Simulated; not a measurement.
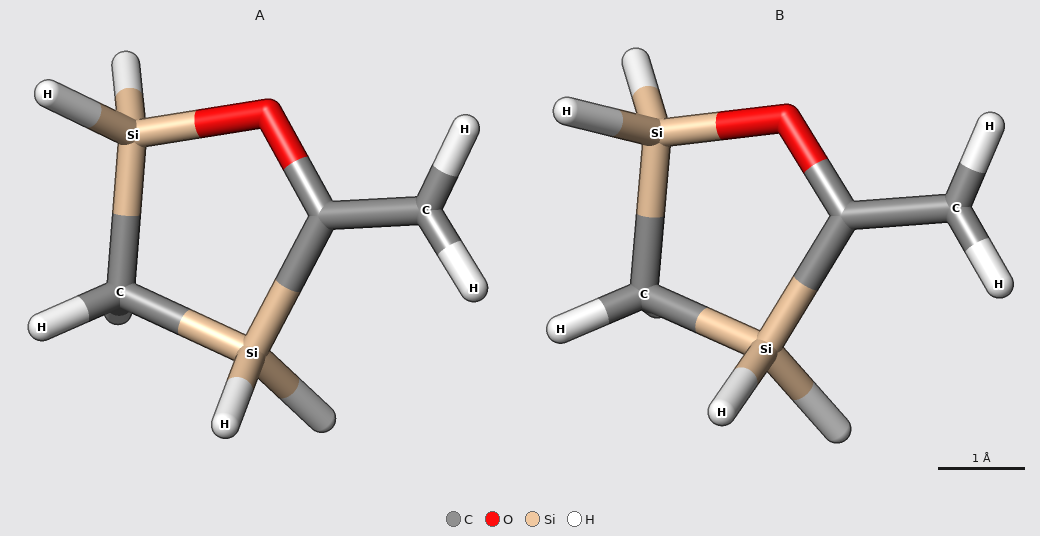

Two geometries of C$_{3}$H$_{8}$OSi$_{2}$, drawn at one scale. One is the start of a relaxation, the other its converged end. A stick model, seen from a free direction.

These are results of an electronic-structure code, UKS PBE0-D4/STO-3G, not measurements. Settings: collinear spin; force threshold 0.02 eV/Å; at most 40 steps.

Which one is relaxed?

Structure A is the relaxed one. The run prepares the start of a later molecular dynamics calculation, from a guessed geometry. Over 9 geometry steps the energy falls by 0.697 eV. Largest force component: 4.5 eV/Å at the start, 0.011 eV/Å at the end. The forces were under the threshold at step 5 (counted from 0), but the run went on from there. The largest move after the best rigid fit is that of an H atom, 0.35 Å. By element the largest moves are H 0.35 Å, C 0.15 Å, Si 0.12 Å, O 0.07 Å. Some distances before and after: H–Si 1.546 → 1.448 Å, O–Si 1.659 → 1.735 Å, H–Si 1.519 → 1.445 Å, C–Si 1.941 → 1.871 Å. Bond angles that change, for instance: O–Si–H 114.7° → 107.1°, Si–C–Si 97.4° → 103.9°, C–Si–H 106.7° → 112.3°.

Limits of the set-up: STO-3G is a minimal basis, so the numbers are rough.

The PBE0-D4/STO-3G relaxation behind this (14 atoms in its input) took 55 s of wall time on 2 threads of Arm Neoverse N1, with a peak memory of 0.18 GiB. Command: `dft run input.yaml --threads 2 --pin off --max-ram 3072MiB --backend cpu --events-out ev --progress --plain --runs-dir out`. The host was shared, and the program was a development build.
